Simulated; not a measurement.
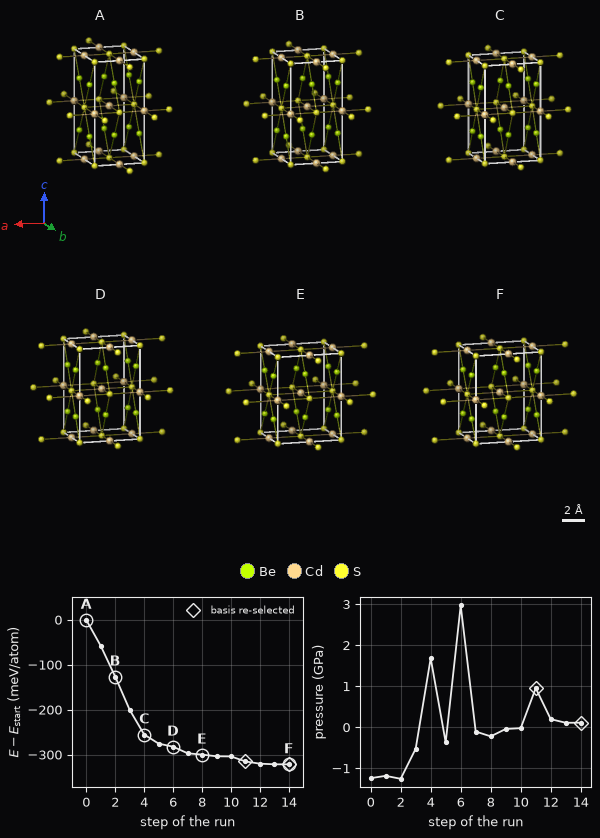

Frames of a relaxation of crystalline Be$_{2}$CdS (a generated structure, set up in Fmmm) (coarse preliminary run), marked on the history of the run. A ball-and-stick model of the conventional cell (4 times the calculation's cell), seen from a free direction. Lengths and directions refer to the drawn axes.

Theory: DFT PBE, scalar-relativistic, plane waves, PAW. Settings: plane-wave cutoff 420 eV; k-point mesh 6 × 6 × 6; occupations gaussian; smearing width 0.1 eV; no spin polarisation; cell and atoms relaxed; force threshold 0.04 eV/Å; at most 70 steps.

Question: Describe the path.

Answer: No atom moves by more than 0.005 Å relative to the cell. The volume changes by −6.9 %, with a 4.779 → 6.266 Å (+31.1 %), b 6.312 → 5.295 Å (−16.1 %), c 9.730 → 8.230 Å (−15.4 %). Near-neighbour distances that change, for instance: Cd–S 2.389 → 3.133 Å, Cd–S 3.156 → 2.648 Å, Be–S 2.899 → 2.447 Å. The space group stays Fmmm (No. 69). The energy falls by 321 meV per atom in 12 accepted moves (14 points after the start). All forces vanish by symmetry, so only the cell relaxes. Pressure: −1.24 GPa at the start and 0.11 GPa at the end. At 2 points the geometry stayed and the basis and grid were re-selected for the new cell (energy shift of 11.2 meV per atom at most each time). The run took 57 s on 1 thread of Arm Neoverse V1, with other jobs on the host, peak memory 0.38 GiB. Energy changes below include the shifts from bases selected anew. From step 0 to 2: volume −8.7 %, energy −126 meV per atom. From step 2 to 4: volume −7.1 %, energy −129 meV per atom. From step 4 to 6: volume +1.3 %, energy −27.1 meV per atom. From step 6 to 8: volume +5.2 %, energy −17.6 meV per atom. From step 8 to 14: volume +3.0 %, energy −21.6 meV per atom.

```
step  E − E(0), meV/atom  pressure, GPa  volume, Å³/atom                      note
   0                0.00          -1.24           18.342                          
   1              -57.70          -1.18           17.461                          
   2             -126.14          -1.25           16.739                          
   3             -200.09          -0.52           16.084                          
   4             -255.02           1.68           15.544                          
   5             -275.30          -0.37           16.119                          
   6             -282.16           2.97           15.743                          
   7             -296.75          -0.10           16.382                          
   8             -299.78          -0.22           16.563                          
   9             -303.44          -0.04           16.393                          
  10             -303.79          -0.02           16.409                          
  11             -315.00           0.95           16.409  same geometry, new basis
  12             -319.96           0.20           16.827                          
  13             -321.29           0.11           17.067                          
  14             -321.41           0.11           17.067  same geometry, new basis
```
